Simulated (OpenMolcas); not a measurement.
# One shape, several levels: MgSiH4O (SMILES [MgH][O][SiH3])

Aim: a comparison of 6 runs (HF/3-21G, B3LYP/6-31G*, B3LYP/6-31+G*, PBE0/def2-SVP, SVWN5/def2-TZVP, CCSD(T)/ANO-S-VDZ) of MgSiH4O. 

Program for the calculation: OpenMolcas 26.06.

9 further runs of the same task are left out: 9 set aside as unsound or not needed.

### 1 The molecule

MgSiH4O has 7 atoms, charge 0, and is taken as a singlet. As SMILES, `[MgH][O][SiH3]`. Geometry: relaxed at PBE0-D4/def2-TZVP.

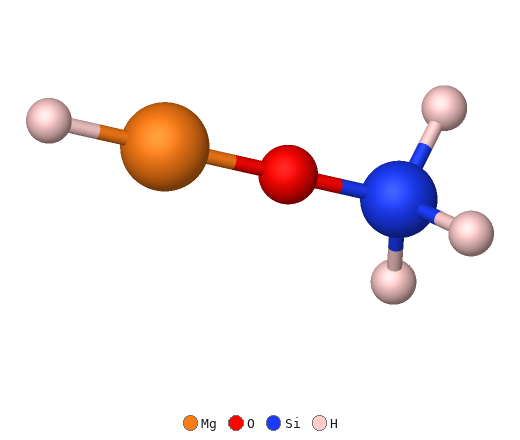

Viewed from a chosen angle; magnesium orange, oxygen red, silicon blue, hydrogen pink.

### 2 Energy and forces at HF/3-21G (run 1)

Contents of test.inp:

```
* H4MgOSi Hartree-Fock
&gateway
baslib = $CurrDir
coord
7
angstrom
Mg      -1.996200      -0.730800      -0.536500
O       -0.357000      -0.142800      -0.102800
Si       1.113900       0.387400       0.285700
H       -3.537300      -1.283600      -0.944300
H        1.836000       0.918800      -0.908200
H        1.049600       1.486200       1.294600
H        1.952200      -0.703400       0.865900
basis = 3-21G
group = NoSym
&seward
&scf
thresholds = 1e-10 1e-07 1e-07 1e-05
prorbitals = 1 2
&alaska
```

The basis set 3-21G is read from a file made from the Basis Set Exchange's data (not shown).

Started as:

```console
$ export MOLCAS_MEM=1860
$ pymolcas test.inp > test.log
```

Standard output:

```text
--- Start Module: gateway ---
[...]
--- Stop Module: gateway /rc=_RC_ALL_IS_WELL_ ---
[...]
      Basis functions           43
[...]
--- Start Module: scf ---
[...]
       Convergence after  12 Iterations
[...]
::    Total SCF energy                               -562.7031404257
[...]
      Total spin, S                                     0.0000000000
[...]
      Total electronic charge=   38.000000
      Total            charge=   -0.000000
[...]
      Dipole Moment (debye):
      Origin of the operator (angstrom)=   -0.2933   -0.1188   -0.0862
                   X= -8.9175E-01               Y= -3.1979E-01               Z= -2.3599E-01           Total=  9.7630E-01
      Quadrupole Moment (debye*angstrom):
[...]
--- Stop Module: scf /rc=_RC_ALL_IS_WELL_ ---
--- Start Module: alaska ---
[...]
 *              Molecular gradients               *
 **************************************************
  Irreducible representation: a
 ------------------------------------------------------------------------------------------
                              X                       Y                       Z
 ------------------------------------------------------------------------------------------
  MG1              -1.93290343206325E-02   -6.91697301714500E-03   -5.11806208125876E-03
  O2                3.78204838978675E-02    1.35770257516077E-02    1.00062336501130E-02
  SI3              -1.65915642057630E-02   -5.96684539556858E-03   -4.40393859076638E-03
  H4                5.43800231594593E-03    1.94960143930811E-03    1.43892682710656E-03
  H5               -2.39222089822233E-03   -8.00558381159666E-04   -9.61976744902504E-04
  H6               -2.58438477965484E-03   -6.50944970990608E-04   -4.23923827793438E-04
  H7               -2.36128200955177E-03   -1.19130542603108E-03   -5.37259232494369E-04
 ------------------------------------------------------------------------------------------
--- Stop Module: alaska /rc=_RC_ALL_IS_WELL_ ---
[...]
```

Wall time 2.4 s (1 thread of Arm Neoverse V1, shared host); peak memory 0.38 GiB.

### 3 Energy and forces at B3LYP/6-31G(d) (Cartesian functions) (run 2)

Contents of job.inp:

```
* H4MgOSi Kohn-Sham DFT
&GATEWAY
BasLib=$CurrDir
Coord
7
angstrom
Mg      -1.996200      -0.730800      -0.536500
O       -0.357000      -0.142800      -0.102800
Si       1.113900       0.387400       0.285700
H       -3.537300      -1.283600      -0.944300
H        1.836000       0.918800      -0.908200
H        1.049600       1.486200       1.294600
H        1.952200      -0.703400       0.865900
Basis=6-31Gs
Group=NoSym
&SEWARD
GridInput
Grid=UltraFine
End of Grid
&SCF
KSDFT=B3LYP
Thresholds=1e-10 1e-07 1e-07 1e-05
PrOrbitals=1 2
&ALASKA
```

The basis set 6-31G* is read from a file made from the Basis Set Exchange's data (not shown).

Started as:

```console
$ export MOLCAS_MEM=1860
$ pymolcas job.inp > job.log
```

Standard output:

```text
--- Start Module: gateway ---
[...]
--- Stop Module: gateway /rc=_RC_ALL_IS_WELL_ ---
[...]
      Basis functions           61
[...]
--- Start Module: scf ---
[...]
       Convergence after  15 Iterations
[...]
::    Total KS-DFT energy                            -567.2704704690
[...]
      Total spin, S                                     0.0000000000
[...]
      Total electronic charge=   38.000000
      Total            charge=   -0.000000
[...]
      Dipole Moment (debye):
      Origin of the operator (angstrom)=   -0.2933   -0.1188   -0.0862
                   X= -1.1146E+00               Y= -4.0050E-01               Z= -2.9476E-01           Total=  1.2205E+00
      Quadrupole Moment (debye*angstrom):
[...]
--- Stop Module: scf /rc=_RC_ALL_IS_WELL_ ---
[...]
--- Start Module: alaska ---
[...]
 *              Molecular gradients               *
 **************************************************
  Irreducible representation: a
 ------------------------------------------------------------------------------------------
                              X                       Y                       Z
 ------------------------------------------------------------------------------------------
  MG1               2.32450478695867E-03    8.34765338627363E-04    6.15410847377706E-04
  O2                1.01349689009060E-02    3.65930892636168E-03    2.67733549735905E-03
  SI3              -1.03393121059483E-02   -3.73898484065638E-03   -2.74903387611181E-03
  H4                1.39938983323695E-03    5.03088456784151E-04    3.69642889973876E-04
  H5               -1.23348821304115E-03   -5.16234188510989E-04    4.60620336122375E-05
  H6               -1.02714062704329E-03   -6.55725219484538E-04   -5.30974465941636E-04
  H7               -1.25892257503857E-03   -8.62184731351689E-05   -4.28442926254213E-04
 ------------------------------------------------------------------------------------------
--- Stop Module: alaska /rc=_RC_ALL_IS_WELL_ ---
[...]
```

It took 21 s on 1 thread of Arm Neoverse V1, shared host; peak memory 0.4 GiB.

Runs 3 to 5 aren't shown in full; the table further down has their settings and results.

### 4 A single-point energy at CCSD(T)/ANO-S-VDZ (Cholesky decomposition) (run 6)

Contents of calc.inp:

```
&GATEWAY
Coord
7
angstrom
Mg      -1.996200      -0.730800      -0.536500
O       -0.357000      -0.142800      -0.102800
Si       1.113900       0.387400       0.285700
H       -3.537300      -1.283600      -0.944300
H        1.836000       0.918800      -0.908200
H        1.049600       1.486200       1.294600
H        1.952200      -0.703400       0.865900
Basis
ANO-S-VDZ
Group
NoSym
&SEWARD
High
&SCF
PrOrbitals
0
&CHCC
Frozen
7
&CHT3
Frozen
7
```

Started as:

```console
$ export MOLCAS_MEM=1860
$ pymolcas calc.inp > calc.log
```

Standard output:

```text
--- Start Module: gateway ---
[...]
--- Stop Module: gateway /rc=_RC_ALL_IS_WELL_ ---
[...]
      Basis functions           43
[...]
       Convergence after  10 Iterations
[...]
::    Total SCF energy                               -565.7382607082
[...]
      Total spin, S                                     0.0000000000
[...]
      Total electronic charge=   38.000000
      Total            charge=   -0.000000
[...]
      Dipole Moment (debye):
      Origin of the operator (angstrom)=   -0.2933   -0.1188   -0.0862
                   X= -9.3716E-01               Y= -3.3493E-01               Z= -2.4828E-01           Total=  1.0257E+00
      Quadrupole Moment (debye*angstrom):
[...]
--- Start Module: chcc ---
[...]
--- Stop Module: chcc /rc=_RC_ALL_IS_WELL_ ---
[...]
--- Start Module: cht3 ---
[...]
--- Stop Module: cht3 /rc=_RC_ALL_IS_WELL_ ---
[...]
```

It took 6.6 s on 1 thread of Arm Neoverse V1, shared host; peak memory 0.25 GiB.

### 5 The series

| run | level | Cartesian functions | integration grid | energy (Eh) | dipole moment (D) of the reference | HOMO energy (eV) | LUMO energy (eV) | wall time |
| --- | --- | --- | --- | --- | --- | --- | --- | --- |
| 1 | HF/3-21G | no | – | -562.703140 | 0.98 | -11.02 | 1.80 | 2.4 s |
| 2 | B3LYP/6-31G* (Cartesian functions) | yes | UltraFine | -567.270470 | 1.22 | -7.62 | -1.03 | 21 s |
| 3 | B3LYP/6-31+G* (spherical functions) | no | UltraFine | -567.274303 | 1.45 | -7.79 | -1.22 | 24 s |
| 4 | PBE0/def2-SVP | no | UltraFine | -566.722518 | 1.42 | -7.95 | -0.79 | 20 s |
| 5 | SVWN5/def2-TZVP | no | UltraFine | -564.632004 | 1.57 | -6.72 | -1.86 | 48 s |
| 6 | CCSD(T)/ANO-S-VDZ (Cholesky decomposition) | no | – | -565.964621 | 1.03 | -11.15 | 1.74 | 6.6 s |

### 6 Outcome

| quantity | value |
| --- | --- |
| run 6: total energy | -565.96462 Eh |
| run 6: dipole moment (mean-field density) | 1.03 D |
| run 6: HOMO energy (Hartree–Fock orbitals) | -11.15 eV |
| run 6: LUMO energy (Hartree–Fock orbitals) | 1.74 eV |
| run 6: HOMO–LUMO gap (Hartree–Fock orbitals) | 12.88 eV |
| run 6: correlation energy (7 core orbitals frozen) | -226.4 mEh |
| run 6: (T) correction | -3.82 mEh |

What this shows: Over runs 1, 2, 3, 4, 5 the dipole moment (its size) runs from 0.98 D (HF/3-21G) to 1.57 D (SVWN5/def2-TZVP). The two ends differ in method and basis. Over runs 1, 2, 3, 4, 5 the HOMO–LUMO gap runs from 4.87 eV (SVWN5/def2-TZVP) to 12.82 eV (HF/3-21G). Totals of different functionals can't be ranked against each other. All runs together took 2 min, the longest 48 s.
